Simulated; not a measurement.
## Ligand exchange: CuF + CH2I2 → CuI + CH2FI

Species: CuF (fluorocopper), singlet; CH2I2 (diiodomethane) `ICI`, singlet; CuI, singlet; CH2FI (fluoroiodomethane) `FCI`, singlet. The partners trade F for I: Cu–F and C–I bonds give way to Cu–I and C–F.

Shapes, held fixed at every level: PBE0-D4/def2-TZVP. Programs: an electronic-structure code. The zero-point and thermal change to 298 K, harmonic and unscaled (PBE0-D4/def2-TZVP), is +4.7 kJ/mol.

| level | kind | ΔH(298 K) (kJ/mol) | core time (sum over the molecules) |
| --- | --- | --- | --- |
| HF/def2-TZVPP | Hartree–Fock | -146.2 | – |
| PBE-D4/def2-TZVPP | GGA | -102.4 | 9.8 s |
| r2SCAN-D4/def2-TZVPP | meta-GGA | -111.1 | 15 s |
| B3LYP-D4/def2-TZVPP | global hybrid | -107.3 | 4.8 min |
| BHLYP-D4/def2-TZVPP | global hybrid | -121.9 | 12 s |
| r2SCAN0-D4/def2-TZVPP | global hybrid | -123.7 | 16 s |
| wB97M-V/def2-TZVPP | range-separated hybrid | -109.7 | 36 s |
| wB97X-V/def2-TZVPP | range-separated hybrid | -107.1 | 28 s |

wB97X-V/def2-TZVPP gives ΔH(298 K) = -107.1 kJ/mol; the levels span -146.2 to -102.4. The median of the levels is -110.4. No measured value is set beside it here. For atoms past krypton def2 sets carry core potentials with scalar relativity. Relativity is left out for Cu. Core time is wall time times threads, on shared x86 and Arm servers, and rough.

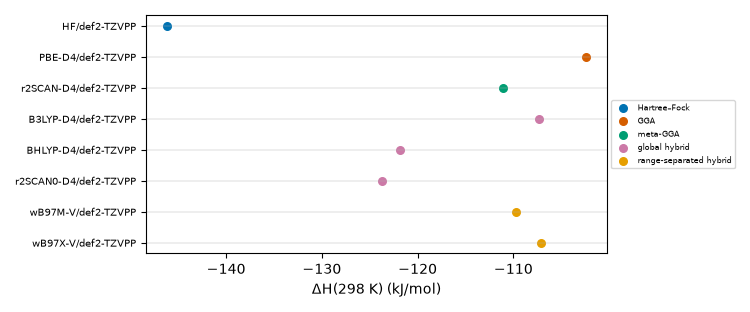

The values of the table, level by level.

Cost: 36 timed runs behind this (inputs of 2 to 5 atoms) took 0.45 s to 2.3 min of wall time each (median 2.2 s), on 2 to 4 threads of AMD EPYC 7R13 or AMD EPYC 7R43 (where recorded). Among them: PBE-D4/def2-TZVPP single point (4 runs), 0.45 to 2.4 s each; PBE0-D4/def2-TZVP vibrational analysis (4 runs), 5.5 to 44 s each. The times give a sense of scale, and aren't a controlled comparison. Some hosts were shared, and the program was a development build.
